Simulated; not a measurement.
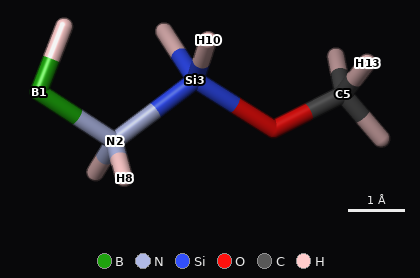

Figure 1. The structure as given in the input (stick view, seen at a tilt; atoms are numbered from 1 in the order of the input).

## Molecular dynamics, with input and output: CH₈BNOSi (part 1 of 3)

The run: molecular dynamics of CH₈BNOSi. Method and program: RKS PBE-D4/6-31G.

It belongs to a series of runs on one base structure; here: dynamics from the highest image of the converged band. Figures and captions count atoms from 1; the log counts them from 0 in places.

## Input file
```yaml
crystal:
  periodic: [false, false, false]
  atoms:
    - { symbol: B, position_ang: [-1.223744, 2.680019, 1.35265] }
    - { symbol: "N", position_ang: [-1.419409, 1.048363, 0.848519] }
    - { symbol: Si, position_ang: [0.147812, 0.337716, 0.070738] }
    - { symbol: O, position_ang: [-0.028809, -1.332055, -0.453557] }
    - { symbol: C, position_ang: [1.048304, -2.100393, -1.085833] }
    - { symbol: H, position_ang: [-0.012546, 2.877896, 1.013241] }
    - { symbol: H, position_ang: [-2.232353, 1.072497, 0.214549] }
    - { symbol: H, position_ang: [-1.730958, 0.554114, 1.698263] }
    - { symbol: H, position_ang: [0.38264, 1.282042, -1.087045] }
    - { symbol: H, position_ang: [1.152184, 0.485121, 1.191837] }
    - { symbol: H, position_ang: [1.374555, -1.636803, -2.03596] }
    - { symbol: H, position_ang: [0.640957, -3.099489, -1.297637] }
    - { symbol: H, position_ang: [1.921867, -2.203628, -0.414769] }
basis:
  gaussian: { orbitals: "6-31G" }
hamiltonian:
  xc: pbe
  dispersion: d4
md:
  timestep: 0.5
  n_steps: 200
  ensemble: nve
  temperature: 100.0
  initial_velocities: maxwell_boltzmann
  seed: 11377
```

Run on 1 thread of Intel Xeon (Granite Rapids), 64 GiB of memory available, shared host.

Launched with:
```bash
dft run input.yaml --threads 1 --pin off --max-ram 2048MiB --backend cpu --events-out ev --progress --plain --runs-dir out
```

## The program's output
```
Engine: dft, x86_64-unknown-linux-gnu
Functional definition: PBE
  parameter kappa = 0.804
  parameter beta = 0.06672455060314922
  exchange = pbe_x(kappa = kappa, mu = beta*pi^2/3)
  correlation = pbe_c(beta = beta)
927 factors; integrals over basis functions are off by at most 2.6e-4 eV
mean field evaluation 1: about -13231.8931 eV, gradient 6.7e1 eV
mean field evaluation 2: about -13195.5464 eV, gradient 1.4e2 eV
mean field evaluation 4: about -13240.9641 eV, gradient 1.3e1 eV
mean field evaluation 8: about -13241.5028 eV, gradient 2.1e-1 eV
mean field evaluation 16: about -13241.4904 eV, gradient 9.4e-5 eV
mean field -13241.49037749 eV, -486.6157959682 hartree, gradient 3.9e-5 eV, S^2 0.000000; 0 other end points of the search recorded, 0 dependent functions left out
the calculation of the forces begins
reference -13241.49041332 eV, -486.6157972849 hartree; 24, 24 occupied and 41, 41 virtual orbitals, 927 factors
md step     0: t =     0.00 fs  T =   100.0 K  F+E_penalty+E_count = -13241.74154518 eV  E_kin = 0.142186 eV  conserved = -13241.59935918 eV  (29 SCF iters)
these checks for a lower state are left out or cut short: starts, cluster_reference, orbital_swaps, neighbouring_geometries, increment
927 factors; integrals over basis functions are off by at most 2.6e-4 eV
mean field -13241.48711653 eV, -486.6156761301 hartree, gradient 1.2e-5 eV, S^2 0.000000; 0 other end points of the search recorded, 0 dependent functions left out
the calculation of the forces begins
reference -13241.48715237 eV, -486.6156774472 hartree; 24, 24 occupied and 41, 41 virtual orbitals, 927 factors
md step     1: t =     0.50 fs  T =    97.8 K  F+E_penalty+E_count = -13241.73831161 eV  E_kin = 0.139009 eV  conserved = -13241.59930279 eV  (24 SCF iters)
[... from here on the SCF iterations and repeated set-up lines of each step are left out, up to the last step ...]
md step     2: t =     1.00 fs  T =    91.6 K  F+E_penalty+E_count = -13241.72943108 eV  E_kin = 0.130262 eV  conserved = -13241.59916903 eV  (24 SCF iters)
md step     3: t =     1.50 fs  T =    83.0 K  F+E_penalty+E_count = -13241.71697758 eV  E_kin = 0.117978 eV  conserved = -13241.59899957 eV  (24 SCF iters)
md step     4: t =     2.00 fs  T =    73.7 K  F+E_penalty+E_count = -13241.70360678 eV  E_kin = 0.104768 eV  conserved = -13241.59883906 eV  (24 SCF iters)
md step     5: t =     2.50 fs  T =    65.5 K  F+E_penalty+E_count = -13241.69184789 eV  E_kin = 0.093123 eV  conserved = -13241.59872455 eV  (24 SCF iters)
md step     6: t =     3.00 fs  T =    59.7 K  F+E_penalty+E_count = -13241.68351198 eV  E_kin = 0.084834 eV  conserved = -13241.59867805 eV  (23 SCF iters)
md step     7: t =     3.50 fs  T =    56.7 K  F+E_penalty+E_count = -13241.67933643 eV  E_kin = 0.080633 eV  conserved = -13241.59870380 eV  (24 SCF iters)
md step     8: t =     4.00 fs  T =    56.4 K  F+E_penalty+E_count = -13241.67891816 eV  E_kin = 0.080130 eV  conserved = -13241.59878813 eV  (24 SCF iters)
md step     9: t =     4.50 fs  T =    57.7 K  F+E_penalty+E_count = -13241.68093591 eV  E_kin = 0.082034 eV  conserved = -13241.59890225 eV  (24 SCF iters)
md step    10: t =     5.00 fs  T =    59.5 K  F+E_penalty+E_count = -13241.68360991 eV  E_kin = 0.084601 eV  conserved = -13241.59900904 eV  (24 SCF iters)
md step    11: t =     5.50 fs  T =    60.6 K  F+E_penalty+E_count = -13241.68528830 eV  E_kin = 0.086215 eV  conserved = -13241.59907368 eV  (24 SCF iters)
md step    12: t =     6.00 fs  T =    60.4 K  F+E_penalty+E_count = -13241.68499458 eV  E_kin = 0.085920 eV  conserved = -13241.59907451 eV  (24 SCF iters)
md step    13: t =     6.50 fs  T =    58.9 K  F+E_penalty+E_count = -13241.68275262 eV  E_kin = 0.083739 eV  conserved = -13241.59901377 eV  (24 SCF iters)
md step    14: t =     7.00 fs  T =    56.7 K  F+E_penalty+E_count = -13241.67954154 eV  E_kin = 0.080623 eV  conserved = -13241.59891898 eV  (24 SCF iters)
md step    15: t =     7.50 fs  T =    54.9 K  F+E_penalty+E_count = -13241.67686230 eV  E_kin = 0.078029 eV  conserved = -13241.59883282 eV  (24 SCF iters)
md step    16: t =     8.00 fs  T =    54.3 K  F+E_penalty+E_count = -13241.67606909 eV  E_kin = 0.077273 eV  conserved = -13241.59879603 eV  (24 SCF iters)
md step    17: t =     8.50 fs  T =    55.5 K  F+E_penalty+E_count = -13241.67774421 eV  E_kin = 0.078916 eV  conserved = -13241.59882784 eV  (24 SCF iters)
md step    18: t =     9.00 fs  T =    58.0 K  F+E_penalty+E_count = -13241.68140539 eV  E_kin = 0.082489 eV  conserved = -13241.59891644 eV  (23 SCF iters)
md step    19: t =     9.50 fs  T =    60.9 K  F+E_penalty+E_count = -13241.68568707 eV  E_kin = 0.086662 eV  conserved = -13241.59902534 eV  (24 SCF iters)
md step    20: t =    10.00 fs  T =    63.2 K  F+E_penalty+E_count = -13241.68890605 eV  E_kin = 0.089797 eV  conserved = -13241.59910916 eV  (24 SCF iters)
md step    21: t =    10.50 fs  T =    63.7 K  F+E_penalty+E_count = -13241.68975045 eV  E_kin = 0.090614 eV  conserved = -13241.59913606 eV  (24 SCF iters)
md step    22: t =    11.00 fs  T =    62.4 K  F+E_penalty+E_count = -13241.68778016 eV  E_kin = 0.088682 eV  conserved = -13241.59909833 eV  (24 SCF iters)
md step    23: t =    11.50 fs  T =    59.5 K  F+E_penalty+E_count = -13241.68355548 eV  E_kin = 0.084543 eV  conserved = -13241.59901265 eV  (24 SCF iters)
md step    24: t =    12.00 fs  T =    55.9 K  F+E_penalty+E_count = -13241.67838565 eV  E_kin = 0.079475 eV  conserved = -13241.59891066 eV  (29 SCF iters)
md step    25: t =    12.50 fs  T =    52.8 K  F+E_penalty+E_count = -13241.67384046 eV  E_kin = 0.075014 eV  conserved = -13241.59882694 eV  (24 SCF iters)
md step    26: t =    13.00 fs  T =    50.9 K  F+E_penalty+E_count = -13241.67122157 eV  E_kin = 0.072436 eV  conserved = -13241.59878569 eV  (24 SCF iters)
md step    27: t =    13.50 fs  T =    50.9 K  F+E_penalty+E_count = -13241.67117574 eV  E_kin = 0.072380 eV  conserved = -13241.59879601 eV  (24 SCF iters)
md step    28: t =    14.00 fs  T =    52.5 K  F+E_penalty+E_count = -13241.67354517 eV  E_kin = 0.074694 eV  conserved = -13241.59885103 eV  (24 SCF iters)
md step    29: t =    14.50 fs  T =    55.2 K  F+E_penalty+E_count = -13241.67747029 eV  E_kin = 0.078539 eV  conserved = -13241.59893175 eV  (24 SCF iters)
md step    30: t =    15.00 fs  T =    58.1 K  F+E_penalty+E_count = -13241.68168425 eV  E_kin = 0.082670 eV  conserved = -13241.59901436 eV  (24 SCF iters)
md step    31: t =    15.50 fs  T =    60.4 K  F+E_penalty+E_count = -13241.68488860 eV  E_kin = 0.085811 eV  conserved = -13241.59907741 eV  (24 SCF iters)
md step    32: t =    16.00 fs  T =    61.2 K  F+E_penalty+E_count = -13241.68609273 eV  E_kin = 0.086985 eV  conserved = -13241.59910734 eV  (24 SCF iters)
md step    33: t =    16.50 fs  T =    60.3 K  F+E_penalty+E_count = -13241.68483225 eV  E_kin = 0.085732 eV  conserved = -13241.59909989 eV  (24 SCF iters)
md step    34: t =    17.00 fs  T =    57.8 K  F+E_penalty+E_count = -13241.68124445 eV  E_kin = 0.082187 eV  conserved = -13241.59905715 eV  (24 SCF iters)
md step    35: t =    17.50 fs  T =    54.2 K  F+E_penalty+E_count = -13241.67603342 eV  E_kin = 0.077048 eV  conserved = -13241.59898572 eV  (23 SCF iters)
md step    36: t =    18.00 fs  T =    50.3 K  F+E_penalty+E_count = -13241.67035446 eV  E_kin = 0.071457 eV  conserved = -13241.59889772 eV  (24 SCF iters)
md step    37: t =    18.50 fs  T =    47.0 K  F+E_penalty+E_count = -13241.66560931 eV  E_kin = 0.066796 eV  conserved = -13241.59881295 eV  (24 SCF iters)
md step    38: t =    19.00 fs  T =    45.3 K  F+E_penalty+E_count = -13241.66312929 eV  E_kin = 0.064373 eV  conserved = -13241.59875640 eV  (24 SCF iters)
md step    39: t =    19.50 fs  T =    45.7 K  F+E_penalty+E_count = -13241.66378876 eV  E_kin = 0.065040 eV  conserved = -13241.59874915 eV  (24 SCF iters)
md step    40: t =    20.00 fs  T =    48.5 K  F+E_penalty+E_count = -13241.66768846 eV  E_kin = 0.068892 eV  conserved = -13241.59879691 eV  (23 SCF iters)
md step    41: t =    20.50 fs  T =    52.9 K  F+E_penalty+E_count = -13241.67407499 eV  E_kin = 0.075190 eV  conserved = -13241.59888515 eV  (24 SCF iters)
md step    42: t =    21.00 fs  T =    58.1 K  F+E_penalty+E_count = -13241.68156176 eV  E_kin = 0.082576 eV  conserved = -13241.59898612 eV  (24 SCF iters)
md step    43: t =    21.50 fs  T =    62.9 K  F+E_penalty+E_count = -13241.68855350 eV  E_kin = 0.089482 eV  conserved = -13241.59907156 eV  (23 SCF iters)
md step    44: t =    22.00 fs  T =    66.5 K  F+E_penalty+E_count = -13241.69368336 eV  E_kin = 0.094560 eV  conserved = -13241.59912361 eV  (23 SCF iters)
md step    45: t =    22.50 fs  T =    68.2 K  F+E_penalty+E_count = -13241.69609920 eV  E_kin = 0.096961 eV  conserved = -13241.59913776 eV  (23 SCF iters)
md step    46: t =    23.00 fs  T =    67.8 K  F+E_penalty+E_count = -13241.69554680 eV  E_kin = 0.096427 eV  conserved = -13241.59911934 eV  (23 SCF iters)
md step    47: t =    23.50 fs  T =    65.6 K  F+E_penalty+E_count = -13241.69230090 eV  E_kin = 0.093224 eV  conserved = -13241.59907692 eV  (23 SCF iters)
md step    48: t =    24.00 fs  T =    61.9 K  F+E_penalty+E_count = -13241.68703652 eV  E_kin = 0.088018 eV  conserved = -13241.59901825 eV  (23 SCF iters)
md step    49: t =    24.50 fs  T =    57.5 K  F+E_penalty+E_count = -13241.68070321 eV  E_kin = 0.081753 eV  conserved = -13241.59895035 eV  (30 SCF iters)
md step    50: t =    25.00 fs  T =    53.1 K  F+E_penalty+E_count = -13241.67440273 eV  E_kin = 0.075521 eV  conserved = -13241.59888199 eV  (23 SCF iters)
md step    51: t =    25.50 fs  T =    49.5 K  F+E_penalty+E_count = -13241.66923102 eV  E_kin = 0.070403 eV  conserved = -13241.59882772 eV  (23 SCF iters)
md step    52: t =    26.00 fs  T =    47.3 K  F+E_penalty+E_count = -13241.66604870 eV  E_kin = 0.067245 eV  conserved = -13241.59880386 eV  (24 SCF iters)
md step    53: t =    26.50 fs  T =    46.7 K  F+E_penalty+E_count = -13241.66522795 eV  E_kin = 0.066406 eV  conserved = -13241.59882158 eV  (24 SCF iters)
md step    54: t =    27.00 fs  T =    47.6 K  F+E_penalty+E_count = -13241.66649336 eV  E_kin = 0.067616 eV  conserved = -13241.59887730 eV  (24 SCF iters)
md step    55: t =    27.50 fs  T =    49.3 K  F+E_penalty+E_count = -13241.66899323 eV  E_kin = 0.070045 eV  conserved = -13241.59894870 eV  (23 SCF iters)
md step    56: t =    28.00 fs  T =    51.1 K  F+E_penalty+E_count = -13241.67164305 eV  E_kin = 0.072639 eV  conserved = -13241.59900420 eV  (24 SCF iters)
md step    57: t =    28.50 fs  T =    52.5 K  F+E_penalty+E_count = -13241.67361393 eV  E_kin = 0.074597 eV  conserved = -13241.59901719 eV  (24 SCF iters)
md step    58: t =    29.00 fs  T =    53.3 K  F+E_penalty+E_count = -13241.67473150 eV  E_kin = 0.075750 eV  conserved = -13241.59898170 eV  (24 SCF iters)
md step    59: t =    29.50 fs  T =    53.9 K  F+E_penalty+E_count = -13241.67555741 eV  E_kin = 0.076640 eV  conserved = -13241.59891743 eV  (24 SCF iters)
md step    60: t =    30.00 fs  T =    55.0 K  F+E_penalty+E_count = -13241.67708192 eV  E_kin = 0.078221 eV  conserved = -13241.59886087 eV  (24 SCF iters)
md step    61: t =    30.50 fs  T =    57.2 K  F+E_penalty+E_count = -13241.68016440 eV  E_kin = 0.081318 eV  conserved = -13241.59884681 eV  (24 SCF iters)
md step    62: t =    31.00 fs  T =    60.6 K  F+E_penalty+E_count = -13241.68500112 eV  E_kin = 0.086111 eV  conserved = -13241.59889045 eV  (23 SCF iters)
md step    63: t =    31.50 fs  T =    64.6 K  F+E_penalty+E_count = -13241.69088937 eV  E_kin = 0.091909 eV  conserved = -13241.59898085 eV  (23 SCF iters)
md step    64: t =    32.00 fs  T =    68.4 K  F+E_penalty+E_count = -13241.69639636 eV  E_kin = 0.097310 eV  conserved = -13241.59908628 eV  (23 SCF iters)
md step    65: t =    32.50 fs  T =    70.8 K  F+E_penalty+E_count = -13241.69984537 eV  E_kin = 0.100676 eV  conserved = -13241.59916951 eV  (23 SCF iters)
md step    66: t =    33.00 fs  T =    70.8 K  F+E_penalty+E_count = -13241.69989918 eV  E_kin = 0.100698 eV  conserved = -13241.59920134 eV  (24 SCF iters)
md step    67: t =    33.50 fs  T =    68.1 K  F+E_penalty+E_count = -13241.69602341 eV  E_kin = 0.096854 eV  conserved = -13241.59916919 eV  (24 SCF iters)
md step    68: t =    34.00 fs  T =    63.0 K  F+E_penalty+E_count = -13241.68869246 eV  E_kin = 0.089613 eV  conserved = -13241.59907919 eV  (24 SCF iters)
md step    69: t =    34.50 fs  T =    56.5 K  F+E_penalty+E_count = -13241.67929988 eV  E_kin = 0.080346 eV  conserved = -13241.59895360 eV  (24 SCF iters)
md step    70: t =    35.00 fs  T =    49.9 K  F+E_penalty+E_count = -13241.66981007 eV  E_kin = 0.070985 eV  conserved = -13241.59882495 eV  (23 SCF iters)
md step    71: t =    35.50 fs  T =    44.7 K  F+E_penalty+E_count = -13241.66224038 eV  E_kin = 0.063512 eV  conserved = -13241.59872864 eV  (24 SCF iters)
md step    72: t =    36.00 fs  T =    41.8 K  F+E_penalty+E_count = -13241.65810262 eV  E_kin = 0.059410 eV  conserved = -13241.59869231 eV  (24 SCF iters)
md step    73: t =    36.50 fs  T =    41.7 K  F+E_penalty+E_count = -13241.65796749 eV  E_kin = 0.059241 eV  conserved = -13241.59872670 eV  (24 SCF iters)
md step    74: t =    37.00 fs  T =    43.9 K  F+E_penalty+E_count = -13241.66129815 eV  E_kin = 0.062477 eV  conserved = -13241.59882098 eV  (23 SCF iters)
md step    75: t =    37.50 fs  T =    47.6 K  F+E_penalty+E_count = -13241.66662207 eV  E_kin = 0.067676 eV  conserved = -13241.59894582 eV  (30 SCF iters)
md step    76: t =    38.00 fs  T =    51.3 K  F+E_penalty+E_count = -13241.67199209 eV  E_kin = 0.072929 eV  conserved = -13241.59906309 eV  (24 SCF iters)
md step    77: t =    38.50 fs  T =    53.8 K  F+E_penalty+E_count = -13241.67558786 eV  E_kin = 0.076450 eV  conserved = -13241.59913736 eV  (24 SCF iters)
md step    78: t =    39.00 fs  T =    54.2 K  F+E_penalty+E_count = -13241.67627303 eV  E_kin = 0.077127 eV  conserved = -13241.59914628 eV  (23 SCF iters)
md step    79: t =    39.50 fs  T =    52.6 K  F+E_penalty+E_count = -13241.67394278 eV  E_kin = 0.074855 eV  conserved = -13241.59908761 eV  (25 SCF iters)
md step    80: t =    40.00 fs  T =    49.6 K  F+E_penalty+E_count = -13241.66955138 eV  E_kin = 0.070570 eV  conserved = -13241.59898136 eV  (24 SCF iters)
md step    81: t =    40.50 fs  T =    46.4 K  F+E_penalty+E_count = -13241.66479187 eV  E_kin = 0.065928 eV  conserved = -13241.59886428 eV  (24 SCF iters)
md step    82: t =    41.00 fs  T =    44.1 K  F+E_penalty+E_count = -13241.66151474 eV  E_kin = 0.062737 eV  conserved = -13241.59877784 eV  (24 SCF iters)
md step    83: t =    41.50 fs  T =    43.8 K  F+E_penalty+E_count = -13241.66108324 eV  E_kin = 0.062332 eV  conserved = -13241.59875171 eV  (24 SCF iters)
md step    84: t =    42.00 fs  T =    45.8 K  F+E_penalty+E_count = -13241.66391588 eV  E_kin = 0.065124 eV  conserved = -13241.59879172 eV  (24 SCF iters)
md step    85: t =    42.50 fs  T =    49.6 K  F+E_penalty+E_count = -13241.66939679 eV  E_kin = 0.070518 eV  conserved = -13241.59887856 eV  (24 SCF iters)
md step    86: t =    43.00 fs  T =    54.3 K  F+E_penalty+E_count = -13241.67617222 eV  E_kin = 0.077195 eV  conserved = -13241.59897761 eV  (24 SCF iters)
md step    87: t =    43.50 fs  T =    58.8 K  F+E_penalty+E_count = -13241.68268449 eV  E_kin = 0.083630 eV  conserved = -13241.59905454 eV  (24 SCF iters)
md step    88: t =    44.00 fs  T =    62.3 K  F+E_penalty+E_count = -13241.68770843 eV  E_kin = 0.088620 eV  conserved = -13241.59908821 eV  (24 SCF iters)
md step    89: t =    44.50 fs  T =    64.4 K  F+E_penalty+E_count = -13241.69068478 eV  E_kin = 0.091608 eV  conserved = -13241.59907710 eV  (24 SCF iters)
md step    90: t =    45.00 fs  T =    65.2 K  F+E_penalty+E_count = -13241.69174973 eV  E_kin = 0.092713 eV  conserved = -13241.59903722 eV  (24 SCF iters)
md step    91: t =    45.50 fs  T =    65.1 K  F+E_penalty+E_count = -13241.69149574 eV  E_kin = 0.092504 eV  conserved = -13241.59899179 eV  (23 SCF iters)
md step    92: t =    46.00 fs  T =    64.5 K  F+E_penalty+E_count = -13241.69061245 eV  E_kin = 0.091652 eV  conserved = -13241.59896037 eV  (24 SCF iters)
md step    93: t =    46.50 fs  T =    63.7 K  F+E_penalty+E_count = -13241.68958253 eV  E_kin = 0.090632 eV  conserved = -13241.59895068 eV  (24 SCF iters)
md step    94: t =    47.00 fs  T =    63.0 K  F+E_penalty+E_count = -13241.68855255 eV  E_kin = 0.089593 eV  conserved = -13241.59895944 eV  (24 SCF iters)
md step    95: t =    47.50 fs  T =    62.2 K  F+E_penalty+E_count = -13241.68737970 eV  E_kin = 0.088403 eV  conserved = -13241.59897696 eV  (24 SCF iters)
md step    96: t =    48.00 fs  T =    61.0 K  F+E_penalty+E_count = -13241.68577824 eV  E_kin = 0.086784 eV  conserved = -13241.59899380 eV  (24 SCF iters)
md step    97: t =    48.50 fs  T =    59.4 K  F+E_penalty+E_count = -13241.68347278 eV  E_kin = 0.084470 eV  conserved = -13241.59900305 eV  (24 SCF iters)
md step    98: t =    49.00 fs  T =    57.2 K  F+E_penalty+E_count = -13241.68031784 eV  E_kin = 0.081318 eV  conserved = -13241.59899937 eV  (25 SCF iters)
md step    99: t =    49.50 fs  T =    54.4 K  F+E_penalty+E_count = -13241.67638848 eV  E_kin = 0.077410 eV  conserved = -13241.59897822 eV  (25 SCF iters)
md step   100: t =    50.00 fs  T =    51.4 K  F+E_penalty+E_count = -13241.67204830 eV  E_kin = 0.073110 eV  conserved = -13241.59893805 eV  (29 SCF iters)
md step   101: t =    50.50 fs  T =    48.6 K  F+E_penalty+E_count = -13241.66796545 eV  E_kin = 0.069082 eV  conserved = -13241.59888342 eV  (24 SCF iters)
md step   102: t =    51.00 fs  T =    46.6 K  F+E_penalty+E_count = -13241.66502595 eV  E_kin = 0.066198 eV  conserved = -13241.59882814 eV  (23 SCF iters)
md step   103: t =    51.50 fs  T =    45.9 K  F+E_penalty+E_count = -13241.66411335 eV  E_kin = 0.065322 eV  conserved = -13241.59879124 eV  (24 SCF iters)
md step   104: t =    52.00 fs  T =    47.1 K  F+E_penalty+E_count = -13241.66580728 eV  E_kin = 0.067017 eV  conserved = -13241.59879043 eV  (23 SCF iters)
md step   105: t =    52.50 fs  T =    50.1 K  F+E_penalty+E_count = -13241.67011868 eV  E_kin = 0.071287 eV  conserved = -13241.59883164 eV  (24 SCF iters)
md step   106: t =    53.00 fs  T =    54.5 K  F+E_penalty+E_count = -13241.67640102 eV  E_kin = 0.077495 eV  conserved = -13241.59890583 eV  (24 SCF iters)
md step   107: t =    53.50 fs  T =    59.4 K  F+E_penalty+E_count = -13241.68349209 eV  E_kin = 0.084500 eV  conserved = -13241.59899255 eV  (24 SCF iters)
```

Timing: the PBE-D4/6-31G dynamics run behind this (13 atoms in its input) took 6.7 min of wall time on one thread of Intel Xeon 6975P-C (Granite Rapids). The machine was shared, and the program was a development build.
